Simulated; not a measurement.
# Run report: GaN2H6BrO, molecular dynamics (part 1 of 3)

The run: molecular dynamics of GaN2H6BrO. Method and program: RKS PBE0-D4/def2-SVP.

It belongs to a series of runs on one base structure; here: dynamics from the highest image of the converged band.

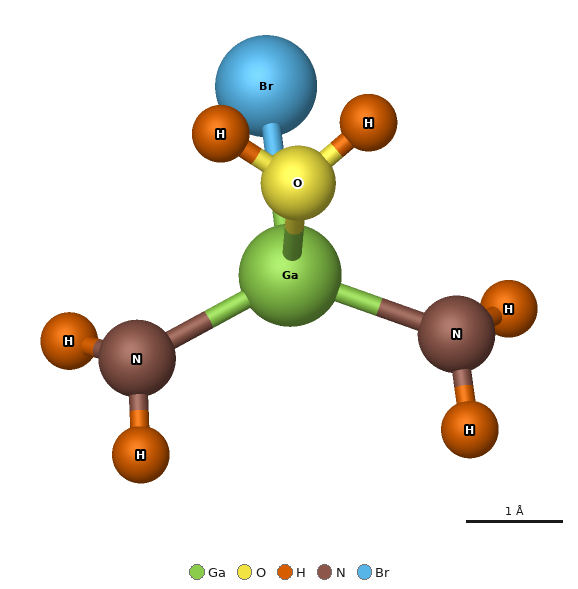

Figure 1. The input geometry (ball-and-stick view, seen at a tilt). Sticks mark near contacts. Bond lengths as drawn: Br–Ga 2.34 Å, Ga–N 1.84 Å, Ga–O 2.12 Å, H–N 1.02 Å and H–O 0.97 Å.

Results in brief:

```json
{"quantity": "outcome", "value": "finished"}
{"quantity": "mean temperature over the second half", "value": "78 K"}
{"quantity": "trajectory", "value": "163 steps, 81.5 fs"}
{"quantity": "ensemble", "value": "nve"}
{"quantity": "temperature in the input", "value": "100.0 K"}
{"quantity": "time step", "value": "0.5 fs"}
{"quantity": "potential energy (last step)", "value": "−127512.9442 eV"}
{"quantity": "mean-field energy (last step)", "value": "−127512.7150 eV"}
{"quantity": "largest force (length of the vector) (last step)", "value": "1.150 eV/Å"}
{"quantity": "hardware", "value": "4 threads of Arm Neoverse V2, 24 GiB of memory available, shared host"}
{"quantity": "wall time", "value": "7 min (CPU time 26 min)"}
{"quantity": "peak memory", "value": "0.41 GiB"}
```

Remarks:

So short a trajectory is not equilibrated.

Input file:
```yaml
crystal:
  periodic: [false, false, false]
  atoms:
    - { symbol: Ga, position_ang: [-0.068682, 0.628465, -0.181784] }
    - { symbol: O, position_ang: [-0.13497, -0.26583, 1.741522] }
    - { symbol: H, position_ang: [-0.954172, -0.000217, 2.18141] }
    - { symbol: "N", position_ang: [1.663353, 0.139215, -0.567251] }
    - { symbol: H, position_ang: [1.795845, -0.611469, -1.238913] }
    - { symbol: H, position_ang: [2.266938, 0.913127, -0.830915] }
    - { symbol: "N", position_ang: [-1.677683, -0.044214, -0.770649] }
    - { symbol: H, position_ang: [-2.3297, 0.66271, -1.099215] }
    - { symbol: H, position_ang: [-1.644538, -0.791399, -1.458285] }
    - { symbol: Br, position_ang: [-0.236802, 2.835531, 0.591681] }
    - { symbol: H, position_ang: [0.592111, 0.086081, 2.273198] }
basis:
  gaussian: { orbitals: def2-SVP }
hamiltonian:
  xc: pbe0
  dispersion: d4
md:
  timestep: 0.5
  n_steps: 163
  ensemble: nve
  temperature: 100.0
  initial_velocities: maxwell_boltzmann
  seed: 3745
```

Launched with:
```bash
dft run input.yaml --threads 4 --pin off --max-ram 5120MiB --backend cpu --events-out ev --progress --plain --runs-dir out
```

What the program printed:
```
Engine: dft, aarch64-unknown-linux-gnu
Functional definition: PBE0
  parameter a = 0.25
  parameter kappa = 0.804
  parameter beta = 0.06672455060314922
  exchange = (1 - a)*pbe_x(kappa = kappa, mu = beta*pi^2/3) + a*exact_x
  correlation = pbe_c(beta = beta)
1445 factors; integrals over basis functions are off by at most 2.4e-4 eV
mean field evaluation 1: about -127499.6282 eV, gradient 8.3e1 eV
mean field evaluation 2: about -127484.0627 eV, gradient 1.2e2 eV
mean field evaluation 4: about -127512.6665 eV, gradient 4.1e0 eV
mean field evaluation 8: about -127512.7095 eV, gradient 2.4e-2 eV
mean field evaluation 16: about -127512.7095 eV, gradient 2.9e-5 eV
mean field -127512.70945140 eV, -4686.0056411200 hartree, gradient 2.9e-5 eV, S^2 0.000000; 0 other end points of the search recorded, 0 dependent functions left out
the calculation of the forces begins
reference -127512.70948203 eV, -4686.0056422457 hartree; 47, 47 occupied and 89, 89 virtual orbitals, 1445 factors
md step     0: t =     0.00 fs  T =   100.0 K  F+E_penalty+E_count = -127512.93792021 eV  E_kin = 0.116334 eV  conserved = -127512.82158621 eV  (27 SCF iters)
these checks for a lower state are left out or cut short: starts, cluster_reference, orbital_swaps, neighbouring_geometries, increment
1445 factors; integrals over basis functions are off by at most 2.5e-4 eV
mean field -127512.70528397 eV, -4686.0054879698 hartree, gradient 8.7e-5 eV, S^2 0.000000; 0 other end points of the search recorded, 0 dependent functions left out
the calculation of the forces begins
reference -127512.70531464 eV, -4686.0054890970 hartree; 47, 47 occupied and 89, 89 virtual orbitals, 1445 factors
md step     1: t =     0.50 fs  T =    96.4 K  F+E_penalty+E_count = -127512.93366914 eV  E_kin = 0.112195 eV  conserved = -127512.82147425 eV  (27 SCF iters)
[... from here on the SCF iterations and repeated set-up lines of each step are left out, up to the last step ...]
md step     2: t =     1.00 fs  T =    87.3 K  F+E_penalty+E_count = -127512.92274856 eV  E_kin = 0.101585 eV  conserved = -127512.82116333 eV  (27 SCF iters)
md step     3: t =     1.50 fs  T =    76.7 K  F+E_penalty+E_count = -127512.91000607 eV  E_kin = 0.089198 eV  conserved = -127512.82080784 eV  (24 SCF iters)
md step     4: t =     2.00 fs  T =    69.1 K  F+E_penalty+E_count = -127512.90094718 eV  E_kin = 0.080353 eV  conserved = -127512.82059453 eV  (24 SCF iters)
md step     5: t =     2.50 fs  T =    67.3 K  F+E_penalty+E_count = -127512.89887794 eV  E_kin = 0.078247 eV  conserved = -127512.82063130 eV  (24 SCF iters)
md step     6: t =     3.00 fs  T =    70.8 K  F+E_penalty+E_count = -127512.90325575 eV  E_kin = 0.082374 eV  conserved = -127512.82088173 eV  (24 SCF iters)
md step     7: t =     3.50 fs  T =    76.5 K  F+E_penalty+E_count = -127512.91022316 eV  E_kin = 0.089024 eV  conserved = -127512.82119868 eV  (28 SCF iters)
md step     8: t =     4.00 fs  T =    80.3 K  F+E_penalty+E_count = -127512.91484281 eV  E_kin = 0.093421 eV  conserved = -127512.82142146 eV  (27 SCF iters)
md step     9: t =     4.50 fs  T =    79.2 K  F+E_penalty+E_count = -127512.91359186 eV  E_kin = 0.092136 eV  conserved = -127512.82145614 eV  (27 SCF iters)
md step    10: t =     5.00 fs  T =    72.7 K  F+E_penalty+E_count = -127512.90586732 eV  E_kin = 0.084567 eV  conserved = -127512.82130041 eV  (27 SCF iters)
md step    11: t =     5.50 fs  T =    62.8 K  F+E_penalty+E_count = -127512.89405997 eV  E_kin = 0.073032 eV  conserved = -127512.82102803 eV  (25 SCF iters)
md step    12: t =     6.00 fs  T =    53.0 K  F+E_penalty+E_count = -127512.88240372 eV  E_kin = 0.061647 eV  conserved = -127512.82075643 eV  (25 SCF iters)
md step    13: t =     6.50 fs  T =    46.9 K  F+E_penalty+E_count = -127512.87512058 eV  E_kin = 0.054515 eV  conserved = -127512.82060530 eV  (24 SCF iters)
md step    14: t =     7.00 fs  T =    46.3 K  F+E_penalty+E_count = -127512.87454465 eV  E_kin = 0.053896 eV  conserved = -127512.82064846 eV  (24 SCF iters)
md step    15: t =     7.50 fs  T =    50.8 K  F+E_penalty+E_count = -127512.87998923 eV  E_kin = 0.059115 eV  conserved = -127512.82087457 eV  (24 SCF iters)
md step    16: t =     8.00 fs  T =    57.4 K  F+E_penalty+E_count = -127512.88795319 eV  E_kin = 0.066772 eV  conserved = -127512.82118070 eV  (24 SCF iters)
md step    17: t =     8.50 fs  T =    62.2 K  F+E_penalty+E_count = -127512.89373354 eV  E_kin = 0.072319 eV  conserved = -127512.82141435 eV  (30 SCF iters)
md step    18: t =     9.00 fs  T =    62.2 K  F+E_penalty+E_count = -127512.89377717 eV  E_kin = 0.072326 eV  conserved = -127512.82145077 eV  (30 SCF iters)
md step    19: t =     9.50 fs  T =    57.0 K  F+E_penalty+E_count = -127512.88757326 eV  E_kin = 0.066305 eV  conserved = -127512.82126847 eV  (27 SCF iters)
md step    20: t =    10.00 fs  T =    49.0 K  F+E_penalty+E_count = -127512.87794884 eV  E_kin = 0.056976 eV  conserved = -127512.82097270 eV  (27 SCF iters)
md step    21: t =    10.50 fs  T =    41.9 K  F+E_penalty+E_count = -127512.86944878 eV  E_kin = 0.048713 eV  conserved = -127512.82073562 eV  (25 SCF iters)
md step    22: t =    11.00 fs  T =    38.7 K  F+E_penalty+E_count = -127512.86572407 eV  E_kin = 0.045041 eV  conserved = -127512.82068350 eV  (25 SCF iters)
md step    23: t =    11.50 fs  T =    40.2 K  F+E_penalty+E_count = -127512.86760920 eV  E_kin = 0.046791 eV  conserved = -127512.82081841 eV  (25 SCF iters)
md step    24: t =    12.00 fs  T =    44.7 K  F+E_penalty+E_count = -127512.87305185 eV  E_kin = 0.052014 eV  conserved = -127512.82103745 eV  (24 SCF iters)
md step    25: t =    12.50 fs  T =    49.4 K  F+E_penalty+E_count = -127512.87864396 eV  E_kin = 0.057426 eV  conserved = -127512.82121749 eV  (24 SCF iters)
md step    26: t =    13.00 fs  T =    51.8 K  F+E_penalty+E_count = -127512.88151864 eV  E_kin = 0.060233 eV  conserved = -127512.82128544 eV  (27 SCF iters)
md step    27: t =    13.50 fs  T =    51.0 K  F+E_penalty+E_count = -127512.88053350 eV  E_kin = 0.059299 eV  conserved = -127512.82123419 eV  (25 SCF iters)
md step    28: t =    14.00 fs  T =    47.6 K  F+E_penalty+E_count = -127512.87643663 eV  E_kin = 0.055335 eV  conserved = -127512.82110204 eV  (25 SCF iters)
md step    29: t =    14.50 fs  T =    43.3 K  F+E_penalty+E_count = -127512.87128909 eV  E_kin = 0.050343 eV  conserved = -127512.82094613 eV  (25 SCF iters)
md step    30: t =    15.00 fs  T =    40.2 K  F+E_penalty+E_count = -127512.86754982 eV  E_kin = 0.046725 eV  conserved = -127512.82082520 eV  (25 SCF iters)
md step    31: t =    15.50 fs  T =    39.8 K  F+E_penalty+E_count = -127512.86712329 eV  E_kin = 0.046336 eV  conserved = -127512.82078774 eV  (25 SCF iters)
md step    32: t =    16.00 fs  T =    42.8 K  F+E_penalty+E_count = -127512.87059204 eV  E_kin = 0.049736 eV  conserved = -127512.82085620 eV  (24 SCF iters)
md step    33: t =    16.50 fs  T =    48.0 K  F+E_penalty+E_count = -127512.87688977 eV  E_kin = 0.055881 eV  conserved = -127512.82100857 eV  (24 SCF iters)
md step    34: t =    17.00 fs  T =    53.7 K  F+E_penalty+E_count = -127512.88368385 eV  E_kin = 0.062511 eV  conserved = -127512.82117265 eV  (24 SCF iters)
md step    35: t =    17.50 fs  T =    57.8 K  F+E_penalty+E_count = -127512.88850619 eV  E_kin = 0.067250 eV  conserved = -127512.82125596 eV  (28 SCF iters)
md step    36: t =    18.00 fs  T =    59.3 K  F+E_penalty+E_count = -127512.89014380 eV  E_kin = 0.068936 eV  conserved = -127512.82120753 eV  (28 SCF iters)
md step    37: t =    18.50 fs  T =    58.7 K  F+E_penalty+E_count = -127512.88936891 eV  E_kin = 0.068304 eV  conserved = -127512.82106519 eV  (24 SCF iters)
md step    38: t =    19.00 fs  T =    57.9 K  F+E_penalty+E_count = -127512.88834367 eV  E_kin = 0.067409 eV  conserved = -127512.82093501 eV  (24 SCF iters)
md step    39: t =    19.50 fs  T =    58.6 K  F+E_penalty+E_count = -127512.88903671 eV  E_kin = 0.068130 eV  conserved = -127512.82090680 eV  (24 SCF iters)
md step    40: t =    20.00 fs  T =    60.9 K  F+E_penalty+E_count = -127512.89188538 eV  E_kin = 0.070901 eV  conserved = -127512.82098420 eV  (24 SCF iters)
md step    41: t =    20.50 fs  T =    64.1 K  F+E_penalty+E_count = -127512.89572222 eV  E_kin = 0.074627 eV  conserved = -127512.82109489 eV  (24 SCF iters)
md step    42: t =    21.00 fs  T =    66.8 K  F+E_penalty+E_count = -127512.89883519 eV  E_kin = 0.077675 eV  conserved = -127512.82115997 eV  (27 SCF iters)
md step    43: t =    21.50 fs  T =    67.9 K  F+E_penalty+E_count = -127512.90016199 eV  E_kin = 0.079012 eV  conserved = -127512.82115016 eV  (28 SCF iters)
md step    44: t =    22.00 fs  T =    67.6 K  F+E_penalty+E_count = -127512.89977286 eV  E_kin = 0.078683 eV  conserved = -127512.82109009 eV  (25 SCF iters)
md step    45: t =    22.50 fs  T =    66.6 K  F+E_penalty+E_count = -127512.89853291 eV  E_kin = 0.077505 eV  conserved = -127512.82102783 eV  (25 SCF iters)
md step    46: t =    23.00 fs  T =    65.7 K  F+E_penalty+E_count = -127512.89738258 eV  E_kin = 0.076382 eV  conserved = -127512.82100024 eV  (25 SCF iters)
md step    47: t =    23.50 fs  T =    65.1 K  F+E_penalty+E_count = -127512.89676148 eV  E_kin = 0.075746 eV  conserved = -127512.82101550 eV  (25 SCF iters)
md step    48: t =    24.00 fs  T =    64.8 K  F+E_penalty+E_count = -127512.89646071 eV  E_kin = 0.075404 eV  conserved = -127512.82105628 eV  (25 SCF iters)
md step    49: t =    24.50 fs  T =    64.3 K  F+E_penalty+E_count = -127512.89586987 eV  E_kin = 0.074774 eV  conserved = -127512.82109635 eV  (25 SCF iters)
md step    50: t =    25.00 fs  T =    63.0 K  F+E_penalty+E_count = -127512.89438235 eV  E_kin = 0.073268 eV  conserved = -127512.82111465 eV  (25 SCF iters)
md step    51: t =    25.50 fs  T =    60.7 K  F+E_penalty+E_count = -127512.89174031 eV  E_kin = 0.070641 eV  conserved = -127512.82109890 eV  (28 SCF iters)
md step    52: t =    26.00 fs  T =    57.8 K  F+E_penalty+E_count = -127512.88823968 eV  E_kin = 0.067194 eV  conserved = -127512.82104571 eV  (24 SCF iters)
md step    53: t =    26.50 fs  T =    54.8 K  F+E_penalty+E_count = -127512.88476517 eV  E_kin = 0.063796 eV  conserved = -127512.82096914 eV  (24 SCF iters)
md step    54: t =    27.00 fs  T =    53.0 K  F+E_penalty+E_count = -127512.88253052 eV  E_kin = 0.061620 eV  conserved = -127512.82091006 eV  (24 SCF iters)
md step    55: t =    27.50 fs  T =    52.9 K  F+E_penalty+E_count = -127512.88242888 eV  E_kin = 0.061510 eV  conserved = -127512.82091908 eV  (24 SCF iters)
md step    56: t =    28.00 fs  T =    54.4 K  F+E_penalty+E_count = -127512.88428291 eV  E_kin = 0.063272 eV  conserved = -127512.82101090 eV  (24 SCF iters)
md step    57: t =    28.50 fs  T =    56.3 K  F+E_penalty+E_count = -127512.88665881 eV  E_kin = 0.065523 eV  conserved = -127512.82113575 eV  (24 SCF iters)
md step    58: t =    29.00 fs  T =    57.1 K  F+E_penalty+E_count = -127512.88762951 eV  E_kin = 0.066420 eV  conserved = -127512.82121000 eV  (28 SCF iters)
md step    59: t =    29.50 fs  T =    55.7 K  F+E_penalty+E_count = -127512.88603346 eV  E_kin = 0.064853 eV  conserved = -127512.82118007 eV  (28 SCF iters)
md step    60: t =    30.00 fs  T =    52.6 K  F+E_penalty+E_count = -127512.88229107 eV  E_kin = 0.061231 eV  conserved = -127512.82106012 eV  (28 SCF iters)
md step    61: t =    30.50 fs  T =    49.2 K  F+E_penalty+E_count = -127512.87820808 eV  E_kin = 0.057290 eV  conserved = -127512.82091787 eV  (24 SCF iters)
md step    62: t =    31.00 fs  T =    47.4 K  F+E_penalty+E_count = -127512.87595304 eV  E_kin = 0.055123 eV  conserved = -127512.82083053 eV  (24 SCF iters)
md step    63: t =    31.50 fs  T =    48.2 K  F+E_penalty+E_count = -127512.87686815 eV  E_kin = 0.056025 eV  conserved = -127512.82084358 eV  (25 SCF iters)
md step    64: t =    32.00 fs  T =    51.4 K  F+E_penalty+E_count = -127512.88075498 eV  E_kin = 0.059803 eV  conserved = -127512.82095165 eV  (27 SCF iters)
md step    65: t =    32.50 fs  T =    55.7 K  F+E_penalty+E_count = -127512.88594606 eV  E_kin = 0.064841 eV  conserved = -127512.82110457 eV  (25 SCF iters)
md step    66: t =    33.00 fs  T =    59.2 K  F+E_penalty+E_count = -127512.89007637 eV  E_kin = 0.068844 eV  conserved = -127512.82123259 eV  (28 SCF iters)
md step    67: t =    33.50 fs  T =    60.1 K  F+E_penalty+E_count = -127512.89117586 eV  E_kin = 0.069901 eV  conserved = -127512.82127521 eV  (28 SCF iters)
md step    68: t =    34.00 fs  T =    57.9 K  F+E_penalty+E_count = -127512.88861540 eV  E_kin = 0.067409 eV  conserved = -127512.82120622 eV  (28 SCF iters)
md step    69: t =    34.50 fs  T =    53.7 K  F+E_penalty+E_count = -127512.88350873 eV  E_kin = 0.062461 eV  conserved = -127512.82104777 eV  (28 SCF iters)
md step    70: t =    35.00 fs  T =    49.4 K  F+E_penalty+E_count = -127512.87834857 eV  E_kin = 0.057479 eV  conserved = -127512.82086931 eV  (25 SCF iters)
md step    71: t =    35.50 fs  T =    47.4 K  F+E_penalty+E_count = -127512.87590774 eV  E_kin = 0.055144 eV  conserved = -127512.82076393 eV  (24 SCF iters)
md step    72: t =    36.00 fs  T =    49.0 K  F+E_penalty+E_count = -127512.87779596 eV  E_kin = 0.056995 eV  conserved = -127512.82080097 eV  (24 SCF iters)
md step    73: t =    36.50 fs  T =    53.7 K  F+E_penalty+E_count = -127512.88342191 eV  E_kin = 0.062449 eV  conserved = -127512.82097333 eV  (24 SCF iters)
md step    74: t =    37.00 fs  T =    59.3 K  F+E_penalty+E_count = -127512.89012610 eV  E_kin = 0.068938 eV  conserved = -127512.82118839 eV  (28 SCF iters)
md step    75: t =    37.50 fs  T =    63.0 K  F+E_penalty+E_count = -127512.89459780 eV  E_kin = 0.073276 eV  conserved = -127512.82132187 eV  (28 SCF iters)
md step    76: t =    38.00 fs  T =    63.1 K  F+E_penalty+E_count = -127512.89475781 eV  E_kin = 0.073458 eV  conserved = -127512.82129937 eV  (28 SCF iters)
md step    77: t =    38.50 fs  T =    60.0 K  F+E_penalty+E_count = -127512.89090868 eV  E_kin = 0.069771 eV  conserved = -127512.82113753 eV  (28 SCF iters)
md step    78: t =    39.00 fs  T =    55.5 K  F+E_penalty+E_count = -127512.88550755 eV  E_kin = 0.064583 eV  conserved = -127512.82092493 eV  (28 SCF iters)
md step    79: t =    39.50 fs  T =    52.5 K  F+E_penalty+E_count = -127512.88182547 eV  E_kin = 0.061059 eV  conserved = -127512.82076654 eV  (24 SCF iters)
md step    80: t =    40.00 fs  T =    52.9 K  F+E_penalty+E_count = -127512.88231997 eV  E_kin = 0.061587 eV  conserved = -127512.82073308 eV  (24 SCF iters)
md step    81: t =    40.50 fs  T =    57.3 K  F+E_penalty+E_count = -127512.88752108 eV  E_kin = 0.066686 eV  conserved = -127512.82083504 eV  (25 SCF iters)
md step    82: t =    41.00 fs  T =    64.3 K  F+E_penalty+E_count = -127512.89584508 eV  E_kin = 0.074818 eV  conserved = -127512.82102719 eV  (25 SCF iters)
md step    83: t =    41.50 fs  T =    71.4 K  F+E_penalty+E_count = -127512.90429482 eV  E_kin = 0.083064 eV  conserved = -127512.82123064 eV  (28 SCF iters)
md step    84: t =    42.00 fs  T =    75.9 K  F+E_penalty+E_count = -127512.90970584 eV  E_kin = 0.088345 eV  conserved = -127512.82136092 eV  (28 SCF iters)
md step    85: t =    42.50 fs  T =    76.3 K  F+E_penalty+E_count = -127512.91008282 eV  E_kin = 0.088727 eV  conserved = -127512.82135630 eV  (28 SCF iters)
md step    86: t =    43.00 fs  T =    72.5 K  F+E_penalty+E_count = -127512.90555627 eV  E_kin = 0.084350 eV  conserved = -127512.82120582 eV  (28 SCF iters)
md step    87: t =    43.50 fs  T =    66.7 K  F+E_penalty+E_count = -127512.89851513 eV  E_kin = 0.077546 eV  conserved = -127512.82096929 eV  (28 SCF iters)
md step    88: t =    44.00 fs  T =    61.8 K  F+E_penalty+E_count = -127512.89263916 eV  E_kin = 0.071873 eV  conserved = -127512.82076602 eV  (25 SCF iters)
```
